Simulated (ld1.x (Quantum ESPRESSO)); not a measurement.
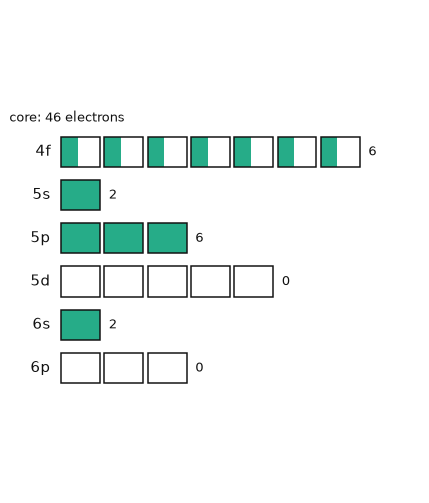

The valence shells of the reference configuration: a box for each of the 2l + 1 orbitals, shaded by the share of the shell that is filled, with the electron count at the right.

## Pseudopotential generation: Sm (part 1 of 2)

Samarium (Sm, Z = 62), core [Kr] 4d10, reference valence 4f6 5s2 5p6 5d0 6s2 6p0, valence charge 16. Computed at this level: TM potential, LDA (PZ), scalar-relativistic, made with ld1.x (Quantum ESPRESSO) 7.5.

Input file:
```
 &input
   title='Sm', zed=62., rel=1, dft='PZ', iswitch=3,
   config='[Xe] 4f6 5d0 6s2 6p0',
   nld=4, rlderiv=4.05, eminld=-5.0, emaxld=5.0, deld=0.02
 /
 &inputp
   pseudotype=2, tm=.true., lloc=-1, rcloc=1.90,
   nlcc=.true., new_core_ps=.true., rcore=0.70,
   file_pseudopw='Sm.UPF', file_wfcaegen='ae.wfc', file_wfcncgen='nc.wfc', file_beta='beta', file_chi='chi'
 /
4
5S  1  0   2.00   0.00  2.10  2.10  0.0
5P  2  1   6.00   0.00  2.80  2.80  0.0
5D  3  2   0.00   0.00  3.75  3.75  0.0
4F  4  3   6.00   0.00  1.06  1.06  0.0
 &test
   configts(1)='4f6 5s2 5p6 5d0 6s2 6p0'
 /
```

Input of the test run:
```
 &input
   title='Sm', zed=62., rel=1, dft='PZ', iswitch=2,
   config='[Xe] 4f6 5d0 6s2 6p0'
 /
 &test
   file_pseudo='Sm.UPF', nconf=10,
   configts(1)='4f6 5s2 5p6 5d0 6s2 6p0',
   configts(2)='4f6 5s2 5p6 5d0 6s1 6p0',
   configts(3)='4f6 5s2 5p6 5d0 6s0 6p0',
   configts(4)='4f5 5s2 5p6 5d0 6s0 6p0',
   configts(5)='4f6 5s2 5p6 5d0 6s1 6p1',
   configts(6)='4f4 5s2 5p6 5d0 6s0 6p0',
   configts(7)='4f6 5s2 5p6 5d0 6s1.5 6p0',
   configts(8)='4f6 5s2 5p5 5d0 6s2 6p0',
   configts(9)='4f6 5s2 5p6 5d0 6s2 6p0', lsdts(9)=1,
   configts(10)='4f6 5s2 5p6 5d0 6s1 6p0', lsdts(10)=1
 /
```

Hardware: 1 CPU thread, shared host.

Command:
```bash
ld1.x < Sm.in > Sm.out
```

Log:
```
     Program LD1 v.7.5
     --------------------------- All-electron run ----------------------------

     Sm
     scalar relativistic calculation

     atomic number is 62.00
     dft =PZ   lsd =0 sic =0 latt =0  beta=0.20 tr2=1.0E-14
     Exchange-correlation= PZ
                           (   1   1   0   0   0   0   0)
     mesh =1259 r(mesh) =  99.27220 a.u. xmin = -7.00 dx = 0.01250
     1 Ry =  13.60569312 eV, c = 137.03599908

     n l     nl                  e(Ry)          e(Ha)          e(eV)
     1 0     1S 1( 2.00)     -3427.6044     -1713.8022    -46634.9338
     2 0     2S 1( 2.00)      -560.1830      -280.0915     -7621.6777
     2 1     2P 1( 6.00)      -499.9251      -249.9625     -6801.8271
     3 0     3S 1( 2.00)      -122.6945       -61.3473     -1669.3440
     3 1     3P 1( 6.00)      -103.8575       -51.9287     -1413.0527
     4 0     4S 1( 2.00)       -24.3429       -12.1714      -331.2015
     4 1     4P 1( 6.00)       -18.1484        -9.0742      -246.9221
     3 2     3D 1(10.00)       -78.2976       -39.1488     -1065.2929
     5 0     5S 1( 2.00)        -3.1888        -1.5944       -43.3860
     5 1     5P 1( 6.00)        -1.7139        -0.8569       -23.3186
     4 2     4D 1(10.00)        -9.4573        -4.7287      -128.6736
     4 3     4F 1( 6.00)        -0.1958        -0.0979        -2.6647
     5 2     5D 1( 0.00)        -0.1349        -0.0675        -1.8360
     6 0     6S 1( 2.00)        -0.2739        -0.1369        -3.7260
     6 1     6P 1( 0.00)        -0.0924        -0.0462        -1.2566

     final scf error:  4.6E-15 reached in  30 iterations

     Etot =  -20839.998458 Ry,  -10419.999229 Ha, -283542.623698 eV

     Ekin =   22272.868402 Ry,   11136.434201 Ha,  303037.812442 eV
     Encl =  -50748.723969 Ry,  -25374.361985 Ha, -690471.564710 eV
     Eh   =    8091.884939 Ry,    4045.942469 Ha,  110095.703260 eV
     Exc  =    -456.027828 Ry,    -228.013914 Ha,   -6204.574690 eV

     normalization and overlap integrals

     s(1S/1S) =  1.000000  <r> =   0.0228  <r2> =    0.0007  r(max) =   0.0144
     s(2S/2S) =  1.000000  <r> =   0.0971  <r2> =    0.0111  r(max) =   0.0819
     s(2P/2P) =  1.000000  <r> =   0.0855  <r2> =    0.0089  r(max) =   0.0662
     s(3S/3S) =  1.000000  <r> =   0.2552  <r2> =    0.0744  r(max) =   0.2341
     s(3P/3P) =  1.000000  <r> =   0.2535  <r2> =    0.0745  r(max) =   0.2283
     s(4S/4S) =  1.000000  <r> =   0.5794  <r2> =    0.3791  r(max) =   0.5408
     s(4P/4P) =  1.000000  <r> =   0.6136  <r2> =    0.4284  r(max) =   0.5615
     s(3D/3D) =  1.000000  <r> =   0.2311  <r2> =    0.0628  r(max) =   0.1869
     s(5S/5S) =  1.000000  <r> =   1.4086  <r2> =    2.2352  r(max) =   1.2654
     s(5P/5P) =  1.000000  <r> =   1.6631  <r2> =    3.1523  r(max) =   1.4339
     s(4D/4D) =  1.000000  <r> =   0.6710  <r2> =    0.5229  r(max) =   0.5903
     s(4F/4F) =  1.000001  <r> =   1.0181  <r2> =    1.4671  r(max) =   0.6129
     s(5D/5D) =  1.000000  <r> =   3.2911  <r2> =   13.5808  r(max) =   2.1932
     s(6S/6S) =  1.000000  <r> =   4.2594  <r2> =   20.6277  r(max) =   3.6160
     s(6P/6P) =  1.000000  <r> =   5.9537  <r2> =   40.7071  r(max) =   4.9425

     ------------------------ End of All-electron run ------------------------

     --------------------- Generating NC pseudopotential ---------------------

      Generating local potential from pseudized AE potential:
      Matching radius rcloc =   1.9000

      Local pseudo, rcloc= 1.911 Estimated cut-off energy=     6.82 Ry

      Computing core charge for nlcc:

       r > 0.70 : true rho core
      Core charge pseudized with two Bessel functions
      Integrated core pseudo-charge :  27.93

      Wfc   5S  rcut= 2.112  Using Troullier-Martins method

      Wfc   5P  rcut= 2.781  Using Troullier-Martins method

      Wfc   5D  rcut= 3.754  Using Troullier-Martins method

      Wfc   4F  rcut= 1.049  Using Troullier-Martins method

     ------------------- End of pseudopotential generation -------------------

     --------------------------- All-electron run ----------------------------

     Sm
     scalar relativistic calculation

     atomic number is 62.00
     dft =PZ   lsd =0 sic =0 latt =0  beta=0.20 tr2=1.0E-14
     Exchange-correlation= PZ
                           (   1   1   0   0   0   0   0)
     mesh =1259 r(mesh) =  99.27220 a.u. xmin = -7.00 dx = 0.01250
     1 Ry =  13.60569312 eV, c = 137.03599908

     n l     nl                  e(Ry)          e(Ha)          e(eV)
     1 0     1S 1( 2.00)     -3427.6044     -1713.8022    -46634.9338
     2 0     2S 1( 2.00)      -560.1830      -280.0915     -7621.6777
     2 1     2P 1( 6.00)      -499.9251      -249.9625     -6801.8271
     3 0     3S 1( 2.00)      -122.6945       -61.3473     -1669.3440
     3 1     3P 1( 6.00)      -103.8575       -51.9287     -1413.0527
     4 0     4S 1( 2.00)       -24.3429       -12.1714      -331.2015
     4 1     4P 1( 6.00)       -18.1484        -9.0742      -246.9221
     3 2     3D 1(10.00)       -78.2976       -39.1488     -1065.2929
     5 0     5S 1( 2.00)        -3.1888        -1.5944       -43.3860
     5 1     5P 1( 6.00)        -1.7139        -0.8569       -23.3186
     4 2     4D 1(10.00)        -9.4573        -4.7287      -128.6736
     4 3     4F 1( 6.00)        -0.1958        -0.0979        -2.6647
     5 2     5D 1( 0.00)        -0.1349        -0.0675        -1.8360
     6 0     6S 1( 2.00)        -0.2739        -0.1369        -3.7260
     6 1     6P 1( 0.00)        -0.0924        -0.0462        -1.2566

     final scf error:  4.6E-15 reached in  30 iterations

     Etot =  -20839.998458 Ry,  -10419.999229 Ha, -283542.623698 eV

     Ekin =   22272.868402 Ry,   11136.434201 Ha,  303037.812442 eV
     Encl =  -50748.723969 Ry,  -25374.361985 Ha, -690471.564710 eV
     Eh   =    8091.884939 Ry,    4045.942469 Ha,  110095.703260 eV
     Exc  =    -456.027828 Ry,    -228.013914 Ha,   -6204.574690 eV

     normalization and overlap integrals

     s(1S/1S) =  1.000000  <r> =   0.0228  <r2> =    0.0007  r(max) =   0.0144
     s(2S/2S) =  1.000000  <r> =   0.0971  <r2> =    0.0111  r(max) =   0.0819
     s(2P/2P) =  1.000000  <r> =   0.0855  <r2> =    0.0089  r(max) =   0.0662
     s(3S/3S) =  1.000000  <r> =   0.2552  <r2> =    0.0744  r(max) =   0.2341
     s(3P/3P) =  1.000000  <r> =   0.2535  <r2> =    0.0745  r(max) =   0.2283
     s(4S/4S) =  1.000000  <r> =   0.5794  <r2> =    0.3791  r(max) =   0.5408
     s(4P/4P) =  1.000000  <r> =   0.6136  <r2> =    0.4284  r(max) =   0.5615
     s(3D/3D) =  1.000000  <r> =   0.2311  <r2> =    0.0628  r(max) =   0.1869
     s(5S/5S) =  1.000000  <r> =   1.4086  <r2> =    2.2352  r(max) =   1.2654
     s(5P/5P) =  1.000000  <r> =   1.6631  <r2> =    3.1523  r(max) =   1.4339
     s(4D/4D) =  1.000000  <r> =   0.6710  <r2> =    0.5229  r(max) =   0.5903
     s(4F/4F) =  1.000001  <r> =   1.0181  <r2> =    1.4671  r(max) =   0.6129
     s(5D/5D) =  1.000000  <r> =   3.2911  <r2> =   13.5808  r(max) =   2.1932
     s(6S/6S) =  1.000000  <r> =   4.2594  <r2> =   20.6277  r(max) =   3.6160
     s(6P/6P) =  1.000000  <r> =   5.9537  <r2> =   40.7071  r(max) =   4.9425

     ------------------------ End of All-electron run ------------------------

     Computing logarithmic derivative in   4.07200
     Computing logarithmic derivative in   4.07200
     Computing the partial wave expansion
     R is outside the sphere for l=    0 j= 0.00
     R is outside the sphere for l=    1 j= 0.00
     R is outside the sphere for l=    2 j= 0.00
     R is outside the sphere for l=    3 j= 0.00

     ---------------------- Testing the pseudopotential ----------------------

     Sm
     scalar relativistic calculation

     atomic number is 62.00   valence charge is 16.00
     dft =PZ   lsd =0 sic =0 latt =0  beta=0.20 tr2=1.0E-14
     mesh =1259 r(mesh) =  99.27220 xmin = -7.00 dx = 0.01250

     n l     nl             e AE (Ry)        e PS (Ry)    De AE-PS (Ry)
     4 3     4F   1( 6.00)       -0.19585       -0.19576       -0.00009
     1 0     5S   1( 2.00)       -3.18881       -3.18881       -0.00000
     2 1     5P   1( 6.00)       -1.71389       -1.71389        0.00000
     3 2     5D   1( 0.00)       -0.13495       -0.13495        0.00000
     2 0     6S   1( 2.00)       -0.27386       -0.29140        0.01754  !
     3 1     6P   1( 0.00)       -0.09236       -0.09467        0.00231

     eps = 8.5E-15  iter = 19

     Etot =  -20839.998458 Ry,  -10419.999229 Ha, -283542.623698 eV
     Etotps =  -256.419530 Ry,    -128.209765 Ha,   -3488.765434 eV

     Ekin =     182.036167 Ry,      91.018083 Ha,    2476.728222 eV
     Encl =    -364.976242 Ry,    -182.488121 Ha,   -4965.754749 eV
     Ehrt =     150.603365 Ry,      75.301682 Ha,    2049.063167 eV
     Ecxc =    -120.168544 Ry,     -60.084272 Ha,   -1634.976336 eV
     (Ecc =     -90.429933 Ry,     -45.214967 Ha,   -1230.361923 eV)
     Epseu=    -103.914275 Ry,     -51.957138 Ha,   -1413.825737 eV

     ---------------------- End of pseudopotential test ----------------------
```

Output of the test run (extracts):
```
     ---------------------- Testing the pseudopotential ----------------------

     Sm
     scalar relativistic calculation

     atomic number is 62.00   valence charge is 16.00
     dft =PZ   lsd =0 sic =0 latt =0  beta=0.20 tr2=1.0E-14
     mesh =1259 r(mesh) =  99.27220 xmin = -7.00 dx = 0.01250

     n l     nl             e AE (Ry)        e PS (Ry)    De AE-PS (Ry)
     4 3     4F   1( 6.00)       -0.19585       -0.19576       -0.00009
     1 0     5S   1( 2.00)       -3.18881       -3.18881        0.00000
     2 1     5P   1( 6.00)       -1.71389       -1.71389        0.00000
     3 2     5D   1( 0.00)       -0.13495       -0.13495        0.00000
     2 0     6S   1( 2.00)       -0.27386       -0.29140        0.01754  !
     3 1     6P   1( 0.00)       -0.09236       -0.09467        0.00231

     eps = 6.3E-15  iter = 19

     Etot =  -20839.998456 Ry,  -10419.999228 Ha, -283542.623682 eV
     Etotps =  -256.419531 Ry,    -128.209765 Ha,   -3488.765445 eV

     Ekin =     182.036162 Ry,      91.018081 Ha,    2476.728161 eV
     Encl =    -364.976244 Ry,    -182.488122 Ha,   -4965.754769 eV
     Ehrt =     150.603366 Ry,      75.301683 Ha,    2049.063182 eV
     Ecxc =    -120.168544 Ry,     -60.084272 Ha,   -1634.976335 eV
     (Ecc =     -90.429933 Ry,     -45.214967 Ha,   -1230.361923 eV)
     Epseu=    -103.914271 Ry,     -51.957136 Ha,   -1413.825683 eV

     ---------------------- End of pseudopotential test ----------------------

     ---------------------- Testing the pseudopotential ----------------------

     Sm
     scalar relativistic calculation

     atomic number is 62.00   valence charge is 16.00
     dft =PZ   lsd =0 sic =0 latt =0  beta=0.20 tr2=1.0E-14
     mesh =1259 r(mesh) =  99.27220 xmin = -7.00 dx = 0.01250

     n l     nl             e AE (Ry)        e PS (Ry)    De AE-PS (Ry)
     4 3     4F   1( 6.00)       -0.64981       -0.67761        0.02779  !
     1 0     5S   1( 2.00)       -3.64758       -3.67145        0.02388  !
     2 1     5P   1( 6.00)       -2.17094       -2.19369        0.02275  !
     3 2     5D   1( 0.00)       -0.54685       -0.57038        0.02353  !
     2 0     6S   1( 1.00)       -0.63813       -0.69000        0.05187  !
     3 1     6P   1( 0.00)       -0.40060       -0.43489        0.03430  !

     eps = 8.0E-15  iter = 11

     Etot =  -20839.546362 Ry,  -10419.773181 Ha, -283536.472627 eV
     Etotps =  -255.933777 Ry,    -127.966888 Ha,   -3482.156427 eV
     dEtot_ae =       0.452094 Ry
     dEtot_ps =       0.485754 Ry,   Delta E=      -0.033660 Ry

     Ekin =     182.736870 Ry,      91.368435 Ha,    2486.261770 eV
     Encl =    -357.289025 Ry,    -178.644513 Ha,   -4861.164837 eV
     Ehrt =     143.211441 Ry,      71.605721 Ha,    1948.490921 eV
     Ecxc =    -119.774268 Ry,     -59.887134 Ha,   -1629.611939 eV
     (Ecc =     -90.429933 Ry,     -45.214967 Ha,   -1230.361923 eV)
     Epseu=    -104.818794 Ry,     -52.409397 Ha,   -1426.132342 eV

     ---------------------- End of pseudopotential test ----------------------

     ---------------------- Testing the pseudopotential ----------------------

     Sm
     scalar relativistic calculation

     atomic number is 62.00   valence charge is 16.00
     dft =PZ   lsd =0 sic =0 latt =0  beta=0.20 tr2=1.0E-14
     mesh =1259 r(mesh) =  99.27220 xmin = -7.00 dx = 0.01250

     n l     nl             e AE (Ry)        e PS (Ry)    De AE-PS (Ry)
     4 3     4F   1( 6.00)       -1.17603       -1.24305        0.06702  !
     1 0     5S   1( 2.00)       -4.18001       -4.23359        0.05358  !
     2 1     5P   1( 6.00)       -2.69883       -2.74918        0.05035  !
     3 2     5D   1( 0.00)       -1.01283       -1.07300        0.06017  !
     2 0     6S   1( 0.00)       -1.01374       -1.13955        0.12581  !
     3 1     6P   1( 0.00)       -0.71119       -0.83000        0.11882  !

     eps = 2.5E-15  iter =  9

     Etot =  -20838.716271 Ry,  -10419.358136 Ha, -283525.178661 eV
     Etotps =  -255.022646 Ry,    -127.511323 Ha,   -3469.759856 eV
     dEtot_ae =       1.282185 Ry
     dEtot_ps =       1.396885 Ry,   Delta E=      -0.114700 Ry

     Ekin =     183.732748 Ry,      91.866374 Ha,    2499.811381 eV
     Encl =    -348.265801 Ry,    -174.132901 Ha,   -4738.397618 eV
     Ehrt =     135.075876 Ry,      67.537938 Ha,    1837.800912 eV
     Ecxc =    -119.308880 Ry,     -59.654440 Ha,   -1623.280011 eV
     (Ecc =     -90.429933 Ry,     -45.214967 Ha,   -1230.361923 eV)
     Epseu=    -106.256587 Ry,     -53.128294 Ha,   -1445.694521 eV

     ---------------------- End of pseudopotential test ----------------------

     ---------------------- Testing the pseudopotential ----------------------

     Sm
     scalar relativistic calculation

     atomic number is 62.00   valence charge is 16.00
     dft =PZ   lsd =0 sic =0 latt =0  beta=0.20 tr2=1.0E-14
     mesh =1259 r(mesh) =  99.27220 xmin = -7.00 dx = 0.01250

     n l     nl             e AE (Ry)        e PS (Ry)    De AE-PS (Ry)
     4 3     4F   1( 5.00)       -2.40728       -2.47458        0.06730  !
     1 0     5S   1( 2.00)       -5.24226       -5.30443        0.06217  !
     2 1     5P   1( 6.00)       -3.68973       -3.74148        0.05175  !
     3 2     5D   1( 0.00)       -1.81010       -1.84910        0.03900  !
     2 0     6S   1( 0.00)       -1.61271       -1.80947        0.19676  !
     3 1     6P   1( 0.00)       -1.22565       -1.37742        0.15177  !

     eps = 1.9E-15  iter = 10

     Etot =  -20836.940884 Ry,  -10418.470442 Ha, -283501.023291 eV
     Etotps =  -253.181459 Ry,    -126.590729 Ha,   -3444.709231 eV
     dEtot_ae =       3.057572 Ry
     dEtot_ps =       3.238072 Ry,   Delta E=      -0.180500 Ry

     Ekin =     167.040672 Ry,      83.520336 Ha,    2272.704120 eV
     Encl =    -328.920114 Ry,    -164.460057 Ha,   -4475.186135 eV
     Ehrt =     119.986034 Ry,      59.993017 Ha,    1632.493155 eV
     Ecxc =    -117.680385 Ry,     -58.840193 Ha,   -1601.123208 eV
     (Ecc =     -90.429933 Ry,     -45.214967 Ha,   -1230.361923 eV)
     Epseu=     -93.607665 Ry,     -46.803832 Ha,   -1273.597163 eV

     ---------------------- End of pseudopotential test ----------------------

     ---------------------- Testing the pseudopotential ----------------------

     Sm
     scalar relativistic calculation

     atomic number is 62.00   valence charge is 16.00
     dft =PZ   lsd =0 sic =0 latt =0  beta=0.20 tr2=1.0E-14
     mesh =1259 r(mesh) =  99.27220 xmin = -7.00 dx = 0.01250

     n l     nl             e AE (Ry)        e PS (Ry)    De AE-PS (Ry)
     4 3     4F   1( 6.00)       -0.29057       -0.29976        0.00919  !
     1 0     5S   1( 2.00)       -3.28661       -3.29182        0.00521  !
     2 1     5P   1( 6.00)       -1.81045       -1.81474        0.00429
     3 2     5D   1( 0.00)       -0.20798       -0.21105        0.00307
     2 0     6S   1( 1.00)       -0.32853       -0.35107        0.02254  !
     3 1     6P   1( 1.00)       -0.13541       -0.13583        0.00042

     eps = 2.0E-15  iter = 16

     Etot =  -20839.811570 Ry,  -10419.905785 Ha, -283540.080959 eV
     Etotps =  -256.213680 Ry,    -128.106840 Ha,   -3485.964702 eV
     dEtot_ae =       0.186887 Ry
     dEtot_ps =       0.205851 Ry,   Delta E=      -0.018964 Ry

     Ekin =     182.758705 Ry,      91.379353 Ha,    2486.558856 eV
     Encl =    -363.328195 Ry,    -181.664097 Ha,   -4943.331921 eV
     Ehrt =     149.036316 Ry,      74.518158 Ha,    2027.742373 eV
     Ecxc =    -120.049004 Ry,     -60.024502 Ha,   -1633.349915 eV
     (Ecc =     -90.429933 Ry,     -45.214967 Ha,   -1230.361923 eV)
     Epseu=    -104.631501 Ry,     -52.315751 Ha,   -1423.584095 eV

     ---------------------- End of pseudopotential test ----------------------

     ---------------------- Testing the pseudopotential ----------------------

     Sm
     scalar relativistic calculation

     atomic number is 62.00   valence charge is 16.00
     dft =PZ   lsd =0 sic =0 latt =0  beta=0.20 tr2=1.0E-14
     mesh =1259 r(mesh) =  99.27220 xmin = -7.00 dx = 0.01250

     n l     nl             e AE (Ry)        e PS (Ry)    De AE-PS (Ry)
     4 3     4F   1( 4.00)       -3.83809       -3.87979        0.04170  !
     1 0     5S   1( 2.00)       -6.41978       -6.49293        0.07314  !
     2 1     5P   1( 6.00)       -4.78632       -4.83686        0.05054  !
     3 2     5D   1( 0.00)       -2.72039       -2.71645       -0.00394
     2 0     6S   1( 0.00)       -2.28995       -2.64671        0.35676  !
     3 1     6P   1( 0.00)       -1.82485       -2.01799        0.19314  !

     eps = 2.0E-17  iter = 10

     Etot =  -20833.829755 Ry,  -10416.914878 Ha, -283458.694227 eV
     Etotps =  -250.016131 Ry,    -125.008066 Ha,   -3401.642759 eV
     dEtot_ae =       6.168701 Ry
     dEtot_ps =       6.403399 Ry,   Delta E=      -0.234698 Ry

     Ekin =     145.237319 Ry,      72.618659 Ha,    1976.054391 eV
     Encl =    -307.385587 Ry,    -153.692794 Ha,   -4182.193969 eV
     Ehrt =     104.471663 Ry,      52.235831 Ha,    1421.409386 eV
     Ecxc =    -115.767084 Ry,     -57.883542 Ha,   -1575.091412 eV
     (Ecc =     -90.429933 Ry,     -45.214967 Ha,   -1230.361923 eV)
     Epseu=     -76.572442 Ry,     -38.286221 Ha,   -1041.821154 eV

     ---------------------- End of pseudopotential test ----------------------
```

(Continued in part 2.) Outcome of the run: generated; the pseudo-atom misses its reference levels by up to 0.24 eV (6s, which has no pseudo-wave of its own).

Timing: the calculation behind this took 4.9 s on one thread (processor not recorded).
